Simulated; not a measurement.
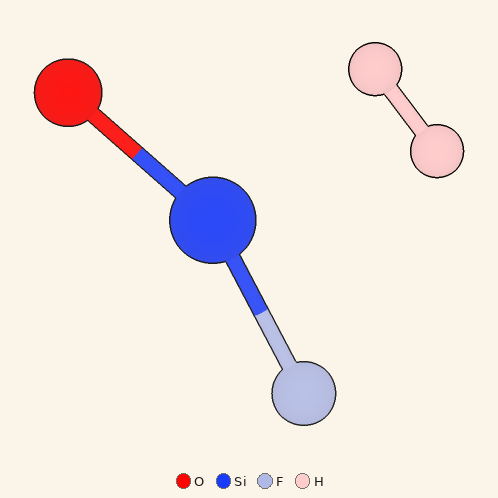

State: charge +1, singlet. The geometry was computed by an optimisation with PBE0-D4/def2-TZVP. No frequency run is at hand to confirm it as a minimum. Method: RKS PBE0-D4/def2-TZVPP.

Computed properties:

The species is FH₂OSi⁺.
- HOMO energy (Kohn–Sham orbital): −16.54 eV
- LUMO energy (Kohn–Sham orbital): −10.04 eV
- HOMO–LUMO gap: 6.50 eV

Timing: the PBE0-D4/def2-TZVPP run behind this (5 atoms in its input) took 1.1 s on 2 threads of Arm Neoverse V2. The host was shared, and the program was a development build.
